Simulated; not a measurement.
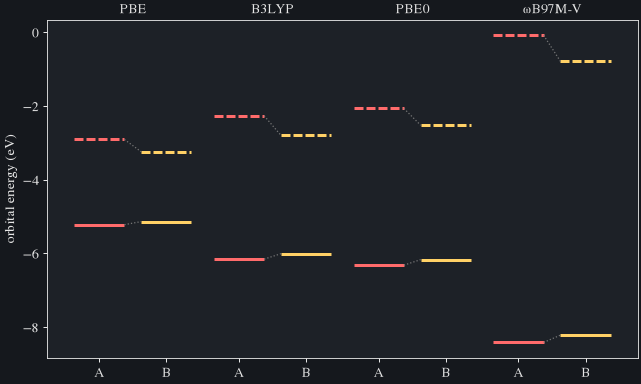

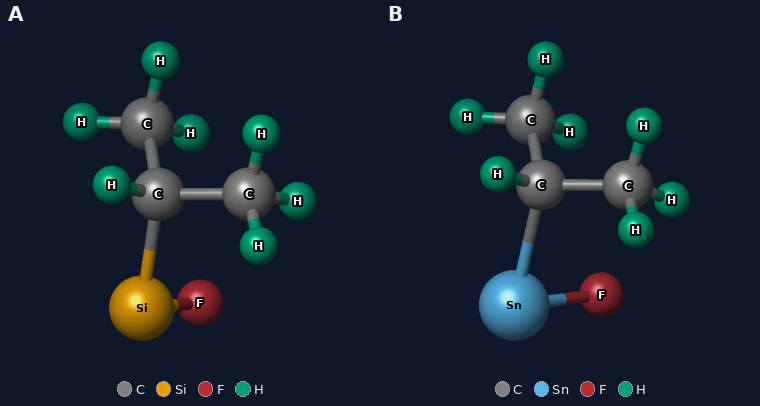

One change: A, C₃H₇FSi (SMILES CC(C)[Si]F), becomes B, C₃H₇FSn (SMILES C[CH](C)[Sn][F]). SiF (bound through Si) on C is replaced by SnF (bound through Sn). HOMO (solid) and LUMO (dashed) computed in def2-TZVPP at PBE0-D4/def2-TZVP geometries, both minima by their frequencies, gas phase.

What does the change do to HOMO and LUMO?

Answer. PBE: the HOMO rises by 0.08 eV, the LUMO falls by 0.33 eV, and the separation goes from 2.31 to 1.90 eV. B3LYP: the HOMO rises by 0.15 eV, the LUMO falls by 0.53 eV, and the separation goes from 3.89 to 3.21 eV. PBE0: the HOMO rises by 0.15 eV, the LUMO falls by 0.46 eV, and the separation goes from 4.25 to 3.65 eV. ωB97M-V: the HOMO rises by 0.20 eV, the LUMO falls by 0.71 eV, and the separation goes from 8.33 to 7.43 eV.

Do the functionals agree on the effect?

Answer. They agree on the direction for both levels; the HOMO shift lies between 0.08 and 0.20 eV and the LUMO shift between −0.71 and −0.33 eV, while the separations themselves differ by up to 6.0 eV between functionals.

Known limits of this run: core potentials past krypton; spin-orbit coupling is left out, and with Sn it can shift these values; one conformer of each flexible molecule.
